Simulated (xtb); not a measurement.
# Geometry relaxation of CH$_{8}$BNSi (charge −2) (part 1 of 3)

CH$_{8}$BNSi, charge −2, computed with GFN1-xTB, ALPB solvent dmso (xtb 6.7.1 later snapshot).

The run did not end well.

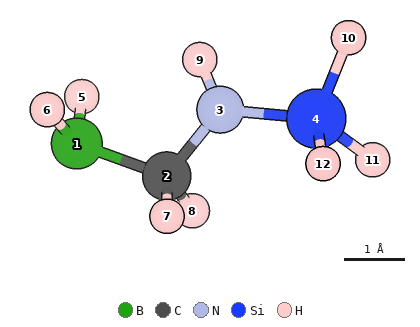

Figure 1. The starting structure (ball-and-stick view, seen at a tilt; atoms are numbered from 1 in the order of the input). Bond lengths as drawn: B–C 1.65 Å, B–H 1.22 to 1.23 Å, C–H 1.10 Å, C–N 1.47 Å, H–N 1.01 Å, H–Si 1.47 to 1.49 Å and N–Si 1.68 Å.

**Input file (struc.xyz)**
```
12
start
B     -0.39102000     2.03416000    -0.00519000
C     -0.66646000     0.42297000     0.19938000
N      0.52729000    -0.35988000    -0.13384000
Si     0.65772000    -2.03461000    -0.01604000
H     -0.03493000     2.23273000    -1.16427000
H      0.48264000     2.41489000     0.75733000
H     -0.94359000     0.16630000     1.23114000
H     -1.50645000     0.08006000    -0.43069000
H      1.10864000     0.16859000    -0.76515000
H      2.00957000    -2.41529000    -0.46677000
H     -0.28825000    -2.87880000    -0.79669000
H      0.46801000    -2.48100000     1.37952000
```

Run on 1 thread of Arm Neoverse V1, 24 GiB of memory available, shared host.

Launched with:
```bash
xtb struc.xyz --chrg -2 --alpb dmso --ohess --gfn 1 | tee out.txt
```

**Output**
```
* xtb version 6.7.1
   ID    Z sym.   atoms
    1    5 B      1
    2    6 C      2
    3    7 N      3
    4   14 Si     4
    5    1 H      5-12

           -------------------------------------------------
          |                Calculation Setup                |
           -------------------------------------------------

          program call               : xtb struc.xyz --chrg -2 --alpb dmso --ohess --gfn 1
          coordinate file            : struc.xyz
          omp threads                :                     1

           -------------------------------------------------
          |                 G F N 1 - x T B                 |
           -------------------------------------------------

      * Hamiltonian:
        H0-scaling (s, p, d)           1.850000    2.250000    2.000000
        zeta-weighting                 0.000000
      * Dispersion:
        s8                             2.400000
        a1                             0.630000
        a2                             5.000000
        s9                             0.000000
      * Repulsion:
        kExp                           1.500000
        rExp                           1.000000
      * Coulomb:
        alpha                          2.000000
        third order                    atomic
        anisotropic                    false
      * Halogen bond correction:
        rad-scale                      1.300000
        damping                        0.440000

      * Solvation model:               ALPB
        Solvent                        dmso
        Parameter file                 internal GFN1-xTB/ALPB
        Dielectric constant                4.6680E+01
        Reference state                gsolv [1 M gas/solution]
        Free energy shift                  7.6243E-03 Eh       4.7843E+00 kcal/mol
        Temperature                        2.9815E+02 K
        Density                            1.1000E+00 kg/L
        Solvent mass                       7.8130E+01 g/mol
        Interaction kernel             P16
        Born radius scaling (c1)           1.7672E+00
        Born radii integrator          GBOBC
        Born offset                        0.0000E+00 a0       0.0000E+00 AA
        H-bond correction              true
        Ion screening                  false
        Surface tension                    1.0000E-05 Eh       1.5569E+01 dyn/cm
        Grid points                               230 per atom

          ...................................................
          :                      SETUP                      :
          :.................................................:
          :  # basis functions                  38          :
          :  # atomic orbitals                  37          :
          :  # shells                           25          :
          :  # electrons                        26          :
          :  # halogen bonds                     0          :
          :  max. iterations                   250          :
          :  Hamiltonian                  GFN1-xTB          :
          :  restarted?                      false          :
          :  GBSA solvation                   true          :
          :  PC potential                    false          :
          :  electronic temp.          300.0000000     K    :
          :  accuracy                    1.0000000          :
          :  -> integral cutoff          0.2500000E+02      :
          :  -> integral neglect         0.1000000E-07      :
          :  -> SCF convergence          0.1000000E-05 Eh   :
          :  -> wf. convergence          0.2000000E-04 e    :
          :  Broyden damping             0.4000000          :
          :  net charge                         -2          :
          :  unpaired electrons                  0          :
          ...................................................

 iter      E             dE          RMSdq      gap      omega  full diag
   1    -13.4068637 -0.134069E+02  0.909E+00    3.52       0.0  T
   2    -13.5604776 -0.153614E+00  0.582E+00    3.24       1.0  T
   3    -14.3909166 -0.830439E+00  0.457E+00    5.17       1.0  T
   4    -14.9424305 -0.551514E+00  0.522E+00    5.28       1.0  T
   5    -13.4609242  0.148151E+01  0.195E+00    0.79       1.0  T
   6    -13.4471834  0.137408E-01  0.311E+00    1.00       1.0  T
   7    -14.9546182 -0.150743E+01  0.143E+01    5.21       1.0  T
   8    -18.5613934 -0.360678E+01  0.253E+01    5.04       1.0  T
   9    -18.6683708 -0.106977E+00  0.273E+01    4.97       1.0  T
  10    -18.6717698 -0.339904E-02  0.288E+01    4.91       1.0  T
  11    -18.6711675  0.602258E-03  0.289E+01    4.91       1.0  T
  12    -18.5932239  0.779436E-01  0.310E+01    4.80       1.0  T
  13    -18.6162889 -0.230649E-01  0.306E+01    4.82       1.0  T
  14    -18.6690066 -0.527178E-01  0.294E+01    4.86       1.0  T
  15    -18.6783798 -0.937319E-02  0.287E+01    4.88       1.0  T
  16    -18.6786756 -0.295774E-03  0.287E+01    4.88       1.0  T
  17    -18.6793531 -0.677475E-03  0.285E+01    4.89       1.0  T
  18    -18.6556180  0.237350E-01  0.270E+01    4.95       1.0  T
  19    -18.6423585  0.132595E-01  0.266E+01    4.96       1.0  T
  20    -18.5871986  0.551599E-01  0.256E+01    4.99       1.0  T
  21    -13.8164123  0.477079E+01  0.111E+01    5.37       1.0  T
  22    -14.8702448 -0.105383E+01  0.522E+00    5.20       1.0  T
  23    -16.2264339 -0.135619E+01  0.154E+01    1.93       1.0  T
  24    -16.2220597  0.437421E-02  0.148E+01    1.71       1.0  T
  25    -15.5983648  0.623695E+00  0.159E+01    1.65       1.0  T
  26    -15.2083247  0.390040E+00  0.108E+01    1.49       1.0  T
  27    -18.4471044 -0.323878E+01  0.438E+00    5.26       1.0  T
  28    -17.6638572  0.783247E+00  0.947E+00    0.98       1.0  T
  29    -18.0778049 -0.413948E+00  0.779E+00    4.31       1.0  T
  30    -18.3416452 -0.263840E+00  0.764E+00    5.83       1.0  T
  31    -17.9567324  0.384913E+00  0.104E+01    5.21       1.0  T
  32    -18.4475735 -0.490841E+00  0.831E+00    5.96       1.0  T
  33    -18.7006790 -0.253105E+00  0.421E+00    6.06       1.0  T
  34    -18.5712429  0.129436E+00  0.333E+00    5.88       1.0  T
  35    -18.5400485  0.311944E-01  0.359E+00    5.83       1.0  T
  36    -18.6435754 -0.103527E+00  0.253E+00    5.91       1.0  T
  37    -18.7285845 -0.850091E-01  0.486E-01    5.97       1.0  T
  38    -18.7295662 -0.981625E-03  0.186E-01    5.96       1.0  T
  39    -18.7274410  0.212519E-02  0.399E-01    5.97       1.0  T
  40    -18.7273973  0.437245E-04  0.402E-01    5.96       1.0  T
  41    -18.7288256 -0.142831E-02  0.275E-01    5.96       1.0  T
  42    -18.7295709 -0.745335E-03  0.158E-01    5.95       1.0  T
  43    -18.7297613 -0.190363E-03  0.993E-02    5.95       1.0  T
  44    -18.7298063 -0.449873E-04  0.799E-02    5.95       1.0  T
  45    -18.7298004  0.580270E-05  0.881E-02    5.95       1.0  T
  46    -18.7297873  0.131087E-04  0.957E-02    5.95       1.0  T
  47    -18.7297754  0.119819E-04  0.997E-02    5.95       1.0  T
  48    -18.7297762 -0.794220E-06  0.948E-02    5.95       1.0  T
  49    -18.7298179 -0.417667E-04  0.691E-02    5.94       1.0  T
  50    -18.7298567 -0.387997E-04  0.432E-02    5.94       1.0  T
  51    -18.7298758 -0.190769E-04  0.253E-02    5.94       1.1  T
  52    -18.7298837 -0.793674E-05  0.127E-02    5.94       2.3  T
  53    -18.7298863 -0.258150E-05  0.301E-03    5.94       9.6  T
  54    -18.7298864 -0.104411E-06  0.132E-03    5.94      21.9  T
  55    -18.7298864 -0.124047E-07  0.522E-04    5.94      55.3  T
  56    -18.7298864 -0.280068E-08  0.102E-04    5.94     284.2  T
  57    -18.7298864 -0.564029E-10  0.577E-05    5.94     500.2  T

   *** convergence criteria satisfied after 57 iterations ***

         #    Occupation            Energy/Eh            Energy/eV
      -------------------------------------------------------------
         1        2.0000           -4.9070985            -133.5289
       ...           ...                  ...                  ...
         7        2.0000           -0.5786217             -15.7451
         8        2.0000           -0.5158583             -14.0372
         9        2.0000           -0.4947301             -13.4623
        10        2.0000           -0.4641874             -12.6312
        11        2.0000           -0.4476891             -12.1822
        12        2.0000           -0.4464629             -12.1489
        13        2.0000           -0.3829362             -10.4202 (HOMO)
        14                         -0.1647318              -4.4826 (LUMO)
        15                         -0.1460751              -3.9749
        16                         -0.1288800              -3.5070
        17                         -0.0916838              -2.4948
        18                         -0.0483195              -1.3148
       ...                                ...                  ...
        37                          1.3864933              37.7284
      -------------------------------------------------------------
                  HL-Gap            0.2182044 Eh            5.9376 eV
             Fermi-level           -0.2738340 Eh           -7.4514 eV

 SCC (total)                   0 d,  0 h,  0 min,  0.019 sec
 SCC setup                      ...        0 min,  0.000 sec (  1.342%)
 Dispersion                     ...        0 min,  0.000 sec (  0.162%)
 classical contributions        ...        0 min,  0.000 sec (  0.055%)
 integral evaluation            ...        0 min,  0.002 sec (  9.304%)
 iterations                     ...        0 min,  0.014 sec ( 71.011%)
 molecular gradient             ...        0 min,  0.003 sec ( 17.301%)
 printout                       ...        0 min,  0.000 sec (  0.741%)

         :::::::::::::::::::::::::::::::::::::::::::::::::::::
         ::                     SUMMARY                     ::
         :::::::::::::::::::::::::::::::::::::::::::::::::::::
         :: total energy             -18.603901446499 Eh    ::
         :: w/o Gsasa/hb/shift       -18.544752609899 Eh    ::
         :: gradient norm              2.964043977055 Eh/a0 ::
         :: HOMO-LUMO gap              5.937643162457 eV    ::
         ::.................................................::
         :: SCC energy               -18.729886434468 Eh    ::
         :: -> electrostatic          -6.880831433864 Eh    ::
         :: -> Gsolv                  -0.410341584322 Eh    ::
         ::    -> Gelec               -0.351192747723 Eh    ::
         ::    -> Gsasa               -0.010987553121 Eh    ::
         ::    -> Ghb                 -0.055785562483 Eh    ::
         ::    -> Gshift               0.007624279005 Eh    ::
         :: repulsion energy           0.129632483659 Eh    ::
         :: dispersion energy         -0.003647495690 Eh    ::
         :: halogen bond corr.         0.000000000000 Eh    ::
         :: add. restraining           0.000000000000 Eh    ::
         :: total charge              -2.000000000000 e     ::
         :::::::::::::::::::::::::::::::::::::::::::::::::::::

      -----------------------------------------------------------
     |                   =====================                   |
     |                        A N C O P T                        |
     |                   =====================                   |
     |               Approximate Normal Coordinate               |
     |                Rational Function Optimizer                |
      -----------------------------------------------------------

          ...................................................
          :                      SETUP                      :
          :.................................................:
          :   optimization level            normal          :
          :   max. optcycles                   200          :
          :   ANC micro-cycles                  20          :
          :   degrees of freedom                30          :
          :.................................................:
          :   RF solver                   davidson          :
          :   write xtbopt.log                true          :
          :   linear?                        false          :
          :   energy convergence         0.5000000E-05 Eh   :
          :   grad. convergence          0.1000000E-02 Eh/α :
          :   maximum RF displ.          1.0000000          :
          :   Hlow (freq-cutoff)         0.1000000E-01      :
          :   Hmax (freq-cutoff)         5.0000000          :
          :   S6 in model hess.         20.0000000          :
          ...................................................

generating ANC from exact Hessian ...
Using Lindh-Hessian (1995)
 Shifting diagonal of input Hessian by    8.3229759682111881E-003
 Lowest  eigenvalues of input Hessian
    0.000000    0.000000    0.000000    0.000000    0.000000    0.000000
    0.010000    0.011638    0.013210    0.013996    0.020294    0.025132
    0.027848    0.028889    0.034539    0.037574    0.039619    0.051573
 Highest eigenvalues
    0.670542    0.778269    0.952897    1.030202    1.377969    1.696589

........................................................................
.............................. CYCLE    1 ..............................
........................................................................

 iter      E             dE          RMSdq      gap      omega  full diag
   1    -18.7298864 -0.187299E+02  0.832E-06    5.94       0.0  T
   2    -18.7298864 -0.206057E-12  0.507E-06    5.94    5690.2  T
   3    -18.7298864 -0.746070E-13  0.200E-06    5.94   14419.5  T
     SCC iter.                  ...        0 min,  0.001 sec
     gradient                   ...        0 min,  0.004 sec
 * total energy  :   -18.6039014 Eh     change       -0.2179945E-10 Eh
   gradient norm :     2.9640695 Eh/α   predicted     0.0000000E+00 (-100.00%)
   displ. norm   :     0.9288700 α      lambda       -0.2751175E+01
   maximum displ.:     0.6823856 α      in ANC's #22, #21, #20, ...
```

The xtb run behind this (12 atoms in its input) lasted 0.14 s of wall time on one thread of Arm Neoverse V1. The machine was shared with other jobs.
